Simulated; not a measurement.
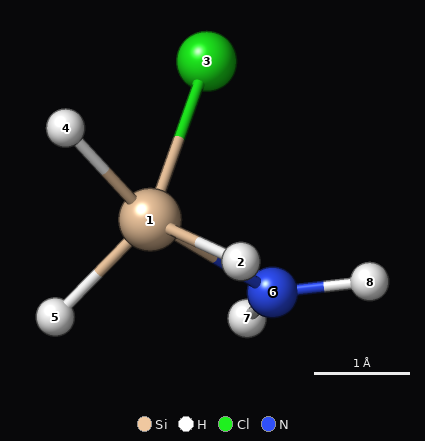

Figure 1. The starting structure (ball-and-stick view, seen at a tilt; atoms are numbered from 1 in the order of the input). Bond lengths as drawn: Cl–Si 2.25 Å, H–N 1.03 Å, H–Si 1.51 to 1.52 Å and N–Si 2.01 Å.

**SiNH5Cl: nudged elastic band (part 1 of 2)**

SiNH5Cl, multiplicity 2, computed with UKS revPBE-D4/6-31G*.

The run did not end well. It belongs to a series of runs on one base structure; here: band between the two ends.

## The input
```yaml
crystal:
  periodic: [false, false, false]
  atoms:
    - { symbol: Si, position_ang: [-0.257825, 0.108786, 0.53396] }
    - { symbol: H, position_ang: [-1.27921, 1.099618, 1.024779] }
    - { symbol: Cl, position_ang: [1.927081, 0.547923, 0.820551] }
    - { symbol: H, position_ang: [-0.135843, 0.501499, -0.927806] }
    - { symbol: H, position_ang: [-0.711489, -1.322082, 0.423734] }
    - { symbol: "N", position_ang: [0.183608, -0.267826, 2.460438] }
    - { symbol: H, position_ang: [0.639606, -1.133255, 2.783341] }
    - { symbol: H, position_ang: [0.267271, 0.465337, 3.179302] }
magnetization:
  spin_polarized: true
  initial_magnetization: 1
basis:
  gaussian: { orbitals: "6-31G*" }
hamiltonian:
  xc: revpbe
  dispersion: d4
neb:
  order_check: false
  images: 7
  f_tol: 0.05
  max_iterations: 60
  final_atoms:
    - { symbol: Si, position_ang: [0.73445981, 0.10155182, 0.243066] }
    - { symbol: H, position_ang: [0.3621559, -0.06383503, 3.11922644] }
    - { symbol: Cl, position_ang: [2.10690647, 0.44378777, -1.31078306] }
    - { symbol: H, position_ang: [-0.55924086, 0.75711328, -0.15963534] }
    - { symbol: H, position_ang: [0.52835744, -1.38740245, 0.32703235] }
    - { symbol: "N", position_ang: [-0.6577343, 0.01028619, 3.04173065] }
    - { symbol: H, position_ang: [-0.99902358, -0.75937739, 2.4561563] }
    - { symbol: H, position_ang: [-0.88268189, 0.8978758, 2.58150567] }
  initial_path:
    images:
      - { positions_ang: [[-0.257825, 0.108786, 0.53396], [-1.27921, 1.099618, 1.024779], [1.927081, 0.547923, 0.820551], [-0.135843, 0.501499, -0.927806], [-0.711489, -1.322082, 0.423734], [0.183608, -0.267826, 2.460438], [0.639606, -1.133255, 2.783341], [0.267271, 0.465337, 3.179302]] }
      - { positions_ang: [[-0.16543481, 0.08123809, 0.39996534], [-0.96748269, 0.81765461, 1.19400752], [1.96936185, 0.55042986, 0.48107439], [-0.30985041, 0.61725761, -0.83449873], [-0.57879513, -1.32343383, 0.18389532], [0.10099196, -0.21326299, 2.60950147], [0.36578404, -1.08402576, 2.97464935], [0.21862419, 0.55414242, 3.28970434]] }
      - { positions_ang: [[-0.07304462, 0.05369018, 0.26597068], [-0.65575539, 0.53569122, 1.36323604], [2.01164269, 0.55293673, 0.14159779], [-0.48385781, 0.73301621, -0.74119146], [-0.44610125, -1.32478567, -0.05594336], [0.01837593, -0.15869999, 2.75856494], [0.09196208, -1.03479653, 3.1659577], [0.16997737, 0.64294784, 3.40010668]] }
      - { positions_ang: [[0.01934557, 0.02614227, 0.13197602], [-0.34402808, 0.25372783, 1.53246456], [2.05392354, 0.55544359, -0.19787882], [-0.65786522, 0.84877482, -0.64788419], [-0.31340738, -1.3261375, -0.29578203], [-0.06424011, -0.10413698, 2.90762841], [-0.18185988, -0.98556729, 3.35726604], [0.12133056, 0.73175327, 3.51050902]] }
      - { positions_ang: [[0.11173576, -0.00140564, -0.00201865], [-0.03230078, -0.02823556, 1.70169308], [2.09620439, 0.55795045, -0.53735542], [-0.83187262, 0.96453342, -0.55457692], [-0.1807135, -1.32748933, -0.53562071], [-0.14685615, -0.04957398, 3.05669187], [-0.45568184, -0.93633805, 3.54857439], [0.07268375, 0.82055869, 3.62091136]] }
      - { positions_ang: [[0.26741677, 0.02433372, 0.05925252], [0.06631339, -0.03713543, 2.05607642], [2.09887991, 0.52940978, -0.73071233], [-0.76371468, 0.91267839, -0.45584153], [-0.00344577, -1.34246761, -0.31995745], [-0.27457568, -0.03460893, 3.05295157], [-0.59151728, -0.89209789, 3.27546987], [-0.16615766, 0.83988797, 3.36105994]] }
      - { positions_ang: [[0.42309778, 0.05007309, 0.12052368], [0.16492756, -0.0460353, 2.41045976], [2.10155543, 0.50086911, -0.92406924], [-0.69555674, 0.86082335, -0.35710613], [0.17382197, -1.35744589, -0.10429418], [-0.40229522, -0.01964389, 3.04921126], [-0.72735271, -0.84785772, 3.00236535], [-0.40499907, 0.85921725, 3.10120851]] }
      - { positions_ang: [[0.57877879, 0.07581245, 0.18179484], [0.26354173, -0.05493516, 2.7648431], [2.10423095, 0.47232844, -1.11742615], [-0.6273988, 0.80896832, -0.25837074], [0.3510897, -1.37242417, 0.11136908], [-0.53001476, -0.00467885, 3.04547096], [-0.86318814, -0.80361756, 2.72926082], [-0.64384048, 0.87854653, 2.84135709]] }
      - { positions_ang: [[0.73445981, 0.10155182, 0.243066], [0.3621559, -0.06383503, 3.11922644], [2.10690647, 0.44378777, -1.31078306], [-0.55924086, 0.75711328, -0.15963534], [0.52835744, -1.38740245, 0.32703235], [-0.6577343, 0.01028619, 3.04173065], [-0.99902358, -0.75937739, 2.4561563], [-0.88268189, 0.8978758, 2.58150567]] }
```

Hardware: 2 threads of Arm Neoverse V1, 24 GiB of memory available, shared host.

Launch command:
```bash
dft run input.yaml --threads 2 --pin off --max-ram 3072MiB --backend cpu --events-out ev --progress --plain --runs-dir out
```

## What the program printed
```
Engine: dft, aarch64-unknown-linux-gnu
Functional definition: revPBE
  parameter kappa = 1.245
  parameter beta = 0.06672455060314922
  exchange = pbe_x(kappa = kappa, mu = beta*pi^2/3)
  correlation = pbe_c(beta = beta)
841 factors; their error is unknown
mean field evaluation 1: about -21957.3454 eV, gradient 4.1e1 eV
mean field evaluation 2: about -21913.9701 eV, gradient 8.4e1 eV
mean field evaluation 4: about -21963.4681 eV, gradient 1.6e1 eV
mean field evaluation 8: about -21965.1588 eV, gradient 1.4e-1 eV
mean field evaluation 16: about -21965.1096 eV, gradient 1.3e-3 eV
mean field -21965.10962380 eV, -807.2028901888 hartree, gradient 3.5e-5 eV, S^2 0.752967; 1 other end points of the search recorded, 0 dependent functions left out
the calculation of the forces begins
reference -21965.10966144 eV, -807.2028915720 hartree; 22, 21 occupied and 41, 42 virtual orbitals, 841 factors
841 factors; their error is unknown
mean field evaluation 32: about -21965.9929 eV, gradient 2.7e-2 eV
mean field -21965.94154698 eV, -807.2334628014 hartree, gradient 1.8e-5 eV, S^2 0.751669; 0 other end points of the search recorded, 0 dependent functions left out
[... from here on the field's lines of each further geometry are left out, up to the last ...]
NEB iter   1: max|band force component| = 1.310e1 eV/Å  barrier→ = 2.6474 eV  barrier← = 3.3803 eV  Δτ_max = 0.2000 Å  (477 SCF iters)
NEB iter   2: max|band force component| = 3.344e0 eV/Å  barrier→ = 1.0968 eV  barrier← = 1.8297 eV  Δτ_max = 0.2000 Å  (247 SCF iters)
NEB iter   3: max|band force component| = 2.271e0 eV/Å  barrier→ = 0.4600 eV  barrier← = 1.1929 eV  Δτ_max = 0.1968 Å  (234 SCF iters)
NEB iter   4: max|band force component| = 1.855e0 eV/Å  barrier→ = 0.3240 eV  barrier← = 1.0569 eV  Δτ_max = 0.1927 Å  (228 SCF iters)
NEB iter   5: max|band force component| = 2.327e0 eV/Å  barrier→ = 0.2649 eV  barrier← = 0.9978 eV  Δτ_max = 0.1043 Å  (224 SCF iters)
NEB iter   6: max|band force component| = 1.115e0 eV/Å  barrier→ = 0.2263 eV  barrier← = 0.9592 eV  Δτ_max = 0.2000 Å  (214 SCF iters)
NEB iter   7: max|band force component| = 3.615e0 eV/Å  barrier→ = 0.1873 eV  barrier← = 0.9202 eV  Δτ_max = 0.1004 Å  (211 SCF iters)
NEB iter   8: max|band force component| = 5.157e-1 eV/Å  barrier→ = 0.1771 eV  barrier← = 0.9100 eV  Δτ_max = 0.1999 Å  (208 SCF iters)
NEB iter   9: max|band force component| = 5.019e-1 eV/Å  barrier→ = 0.1722 eV  barrier← = 0.9051 eV  Δτ_max = 0.1978 Å  (211 SCF iters)
NEB iter  10: max|band force component| = 1.243e0 eV/Å  barrier→ = 0.1663 eV  barrier← = 0.8992 eV  Δτ_max = 0.1001 Å  (216 SCF iters)
NEB iter  11: max|band force component| = 2.157e-1 eV/Å  barrier→ = 0.1693 eV  barrier← = 0.9022 eV  CI = image 2  Δτ_max = 0.2000 Å  (211 SCF iters)
NEB iter  12: max|band force component| = 3.764e-1 eV/Å  barrier→ = 0.1773 eV  barrier← = 0.9102 eV  CI = image 2  Δτ_max = 0.1002 Å  (210 SCF iters)
NEB iter  13: max|band force component| = 4.153e-1 eV/Å  barrier→ = 0.1788 eV  barrier← = 0.9117 eV  CI = image 2  Δτ_max = 0.1001 Å  (207 SCF iters)
NEB iter  14: max|band force component| = 3.595e-1 eV/Å  barrier→ = 0.1763 eV  barrier← = 0.9092 eV  CI = image 2  Δτ_max = 0.1992 Å  (208 SCF iters)
NEB iter  15: max|band force component| = 2.977e-1 eV/Å  barrier→ = 0.1736 eV  barrier← = 0.9065 eV  CI = image 2  Δτ_max = 0.2000 Å  (209 SCF iters)
NEB iter  16: max|band force component| = 2.654e-1 eV/Å  barrier→ = 0.1635 eV  barrier← = 0.8964 eV  CI = image 2  Δτ_max = 0.1992 Å  (206 SCF iters)
NEB iter  17: max|band force component| = 4.076e-1 eV/Å  barrier→ = 0.1372 eV  barrier← = 0.8701 eV  CI = image 2  Δτ_max = 0.1001 Å  (209 SCF iters)
NEB iter  18: max|band force component| = 3.377e-1 eV/Å  barrier→ = 0.1226 eV  barrier← = 0.8555 eV  CI = image 2  Δτ_max = 0.1020 Å  (212 SCF iters)
NEB iter  19: max|band force component| = 4.096e-1 eV/Å  barrier→ = 0.1053 eV  barrier← = 0.8382 eV  CI = image 1  Δτ_max = 0.1004 Å  (210 SCF iters)
NEB iter  20: max|band force component| = 3.733e-1 eV/Å  barrier→ = 0.1205 eV  barrier← = 0.8534 eV  CI = image 1  Δτ_max = 0.2000 Å  (209 SCF iters)
NEB iter  21: max|band force component| = 3.182e-1 eV/Å  barrier→ = 0.1777 eV  barrier← = 0.9106 eV  CI = image 2  Δτ_max = 0.2000 Å  (218 SCF iters)
NEB iter  22: max|band force component| = 3.423e-1 eV/Å  barrier→ = 0.1491 eV  barrier← = 0.8820 eV  CI = image 2  Δτ_max = 0.1008 Å  (214 SCF iters)
NEB iter  23: max|band force component| = 3.877e-1 eV/Å  barrier→ = 0.1328 eV  barrier← = 0.8657 eV  CI = image 2  Δτ_max = 0.1005 Å  (209 SCF iters)
NEB iter  24: max|band force component| = 6.035e-1 eV/Å  barrier→ = 0.1210 eV  barrier← = 0.8539 eV  CI = image 1  Δτ_max = 0.1008 Å  (213 SCF iters)
NEB iter  25: max|band force component| = 6.293e-1 eV/Å  barrier→ = 0.1522 eV  barrier← = 0.8851 eV  CI = image 2  Δτ_max = 0.2000 Å  (209 SCF iters)
NEB iter  26: max|band force component| = 7.606e-1 eV/Å  barrier→ = 0.1664 eV  barrier← = 0.8993 eV  CI = image 1  Δτ_max = 0.1970 Å  (218 SCF iters)
NEB iter  27: max|band force component| = 1.180e0 eV/Å  barrier→ = 0.1781 eV  barrier← = 0.9110 eV  CI = image 2  Δτ_max = 0.2000 Å  (214 SCF iters)
NEB iter  28: max|band force component| = 4.330e-1 eV/Å  barrier→ = 0.1379 eV  barrier← = 0.8708 eV  CI = image 2  Δτ_max = 0.2000 Å  (212 SCF iters)
NEB iter  29: max|band force component| = 6.334e-1 eV/Å  barrier→ = 0.1500 eV  barrier← = 0.8829 eV  CI = image 2  Δτ_max = 0.2000 Å  (215 SCF iters)
NEB iter  30: max|band force component| = 7.121e-1 eV/Å  barrier→ = 0.1149 eV  barrier← = 0.8478 eV  CI = image 1  Δτ_max = 0.2000 Å  (212 SCF iters)
NEB iter  31: max|band force component| = 7.697e-1 eV/Å  barrier→ = 0.1170 eV  barrier← = 0.8499 eV  CI = image 2  Δτ_max = 0.1996 Å  (220 SCF iters)
NEB iter  32: max|band force component| = 7.890e-1 eV/Å  barrier→ = 0.1109 eV  barrier← = 0.8438 eV  CI = image 1  Δτ_max = 0.2000 Å  (210 SCF iters)
NEB iter  33: max|band force component| = 3.326e-1 eV/Å  barrier→ = 0.1181 eV  barrier← = 0.8510 eV  CI = image 1  Δτ_max = 0.2000 Å  (212 SCF iters)
NEB iter  34: max|band force component| = 3.129e-1 eV/Å  barrier→ = 0.1208 eV  barrier← = 0.8537 eV  CI = image 1  Δτ_max = 0.2000 Å  (213 SCF iters)
NEB iter  35: max|band force component| = 2.120e-1 eV/Å  barrier→ = 0.1204 eV  barrier← = 0.8533 eV  CI = image 1  Δτ_max = 0.2000 Å  (197 SCF iters)
NEB iter  36: max|band force component| = 2.042e-1 eV/Å  barrier→ = 0.1195 eV  barrier← = 0.8524 eV  CI = image 1  Δτ_max = 0.1414 Å  (214 SCF iters)
NEB iter  37: max|band force component| = 1.656e-1 eV/Å  barrier→ = 0.1211 eV  barrier← = 0.8540 eV  CI = image 1  Δτ_max = 0.1862 Å  (217 SCF iters)
NEB iter  38: max|band force component| = 2.723e-1 eV/Å  barrier→ = 0.1223 eV  barrier← = 0.8551 eV  CI = image 1  Δτ_max = 0.0941 Å  (213 SCF iters)
NEB iter  39: max|band force component| = 2.433e-1 eV/Å  barrier→ = 0.1238 eV  barrier← = 0.8567 eV  CI = image 1  Δτ_max = 0.0938 Å  (217 SCF iters)
NEB iter  40: max|band force component| = 1.896e-1 eV/Å  barrier→ = 0.1215 eV  barrier← = 0.8544 eV  CI = image 1  Δτ_max = 0.0940 Å  (217 SCF iters)
NEB iter  41: max|band force component| = 9.419e-2 eV/Å  barrier→ = 0.1210 eV  barrier← = 0.8539 eV  CI = image 1  Δτ_max = 0.0946 Å  (210 SCF iters)
NEB iter  42: max|band force component| = 1.153e-1 eV/Å  barrier→ = 0.1188 eV  barrier← = 0.8517 eV  CI = image 1  Δτ_max = 0.0472 Å  (209 SCF iters)
NEB iter  43: max|band force component| = 1.320e-1 eV/Å  barrier→ = 0.1148 eV  barrier← = 0.8477 eV  CI = image 1  Δτ_max = 0.0235 Å  (217 SCF iters)
NEB iter  44: max|band force component| = 1.775e-1 eV/Å  barrier→ = 0.1145 eV  barrier← = 0.8474 eV  CI = image 1  Δτ_max = 0.0235 Å  (214 SCF iters)
NEB iter  45: max|band force component| = 1.349e-1 eV/Å  barrier→ = 0.1146 eV  barrier← = 0.8474 eV  CI = image 1  Δτ_max = 0.0470 Å  (214 SCF iters)
NEB iter  46: max|band force component| = 1.354e-1 eV/Å  barrier→ = 0.1151 eV  barrier← = 0.8480 eV  CI = image 1  Δτ_max = 0.0474 Å  (212 SCF iters)
NEB iter  47: max|band force component| = 1.179e-1 eV/Å  barrier→ = 0.1151 eV  barrier← = 0.8480 eV  CI = image 1  Δτ_max = 0.0474 Å  (205 SCF iters)
NEB iter  48: max|band force component| = 1.200e-1 eV/Å  barrier→ = 0.1142 eV  barrier← = 0.8471 eV  CI = image 1  Δτ_max = 0.0237 Å  (207 SCF iters)
NEB iter  49: max|band force component| = 1.222e-1 eV/Å  barrier→ = 0.1125 eV  barrier← = 0.8454 eV  CI = image 1  Δτ_max = 0.0118 Å  (222 SCF iters)
NEB iter  50: max|band force component| = 1.162e-1 eV/Å  barrier→ = 0.1120 eV  barrier← = 0.8449 eV  CI = image 1  Δτ_max = 0.0118 Å  (210 SCF iters)
NEB iter  51: max|band force component| = 1.040e-1 eV/Å  barrier→ = 0.1117 eV  barrier← = 0.8446 eV  CI = image 1  Δτ_max = 0.0118 Å  (213 SCF iters)
NEB iter  52: max|band force component| = 1.125e-1 eV/Å  barrier→ = 0.1114 eV  barrier← = 0.8443 eV  CI = image 1  Δτ_max = 0.0235 Å  (217 SCF iters)
NEB iter  53: max|band force component| = 1.428e-1 eV/Å  barrier→ = 0.1117 eV  barrier← = 0.8446 eV  CI = image 1  Δτ_max = 0.0235 Å  (219 SCF iters)
NEB iter  54: max|band force component| = 9.613e-2 eV/Å  barrier→ = 0.1116 eV  barrier← = 0.8445 eV  CI = image 1  Δτ_max = 0.0471 Å  (216 SCF iters)
NEB iter  55: max|band force component| = 6.283e-2 eV/Å  barrier→ = 0.1123 eV  barrier← = 0.8452 eV  CI = image 1  Δτ_max = 0.0940 Å  (215 SCF iters)
NEB iter  56: max|band force component| = 1.691e-1 eV/Å  barrier→ = 0.1131 eV  barrier← = 0.8460 eV  CI = image 1  Δτ_max = 0.0471 Å  (214 SCF iters)
NEB iter  57: max|band force component| = 1.739e-1 eV/Å  barrier→ = 0.1128 eV  barrier← = 0.8457 eV  CI = image 1  Δτ_max = 0.0471 Å  (217 SCF iters)
NEB iter  58: max|band force component| = 3.310e-1 eV/Å  barrier→ = 0.1124 eV  barrier← = 0.8453 eV  CI = image 1  Δτ_max = 0.0236 Å  (214 SCF iters)
NEB iter  59: max|band force component| = 1.559e-1 eV/Å  barrier→ = 0.1123 eV  barrier← = 0.8452 eV  CI = image 1  Δτ_max = 0.0476 Å  (220 SCF iters)
the calculation of the forces begins
reference -21965.89600490 eV, -807.2317891608 hartree; 22, 21 occupied and 41, 42 virtual orbitals, 841 factors
these checks for a lower state are left out or cut short: starts, cluster_reference, orbital_swaps, neighbouring_geometries, increment
841 factors; their error is unknown
mean field -21965.90825954 eV, -807.2322395106 hartree, gradient 5.6e-6 eV, S^2 0.751785; 0 other end points of the search recorded, 0 dependent functions left out
the calculation of the forces begins
reference -21965.90830025 eV, -807.2322410069 hartree; 22, 21 occupied and 41, 42 virtual orbitals, 841 factors
NEB iter  60: max|band force component| = 5.209e-1 eV/Å  barrier→ = 0.1124 eV  barrier← = 0.8453 eV  CI = image 1  Δτ_max = 0.0245 Å  (220 SCF iters)
```

Timing: the revPBE-D4/6-31G* path search behind this (8 atoms in its input) lasted 11 min of wall time on 2 threads of Arm Neoverse V1. The machine was shared, so the time is rough. The program was a development build.
